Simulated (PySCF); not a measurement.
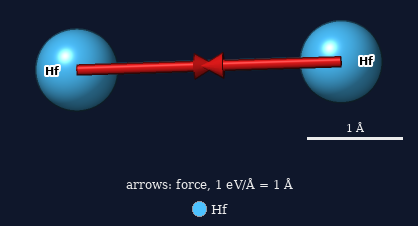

Starting geometry of Hf2 (charge +1, multiplicity 4) with the computed forces as red arrows. The picture is a ball-and-stick view, seen at a tilt.

Method: PySCF 2.14.0, UKS BP86, Hf def2-SVP with ECP60; non-relativistic Hamiltonian with scalar-relativistic core potentials; density fitting.

Input file:
```
mol = gto.M(atom='''
Hf     0.00000     0.00000     1.40000
Hf     0.00000     0.00000    -1.40000''',
    basis={'Hf': 'def2-SVP'},
    ecp={'Hf': 'def2-SVP'},
    charge=1, spin=3)
mf = dft.UKS(mol, xc='B88,P86')
mf.grids.atom_grid = (50, 194)  # f atoms: at least (60, 302), unpruned
mf = mf.density_fit()  # Hf def2-universal-JKFIT
mf.conv_tol = 1e-08; mf.max_cycle = 55
mf.kernel(dm0)
# quasi-Newton relaxation in Cartesian coordinates to a largest gradient under 0.00045 Eh/bohr, steps kept in the point group
```

Launched with:
```bash
OMP_NUM_THREADS=2 python run.py
```

**What follows when this structure is relaxed?**

It isn't relaxed: the largest force vector, on Hf atoms, is 1.49 eV/Å. The atoms end up moving mostly along the starting forces (cosine between the two patterns 1.00). The largest moves after the best rigid fit, 0.091 Å, are those of Hf1 and Hf2. Near-neighbour distances that change, for instance: Hf1–Hf2 2.800 → 2.618 Å. Over 5 geometry steps the energy falls by 3.59 kcal/mol. The largest force component goes from 1.5 to 0.00013 eV/Å. Cost: 11 s on 2 threads of Arm Neoverse V1, on a shared host, peak memory 0.35 GiB.
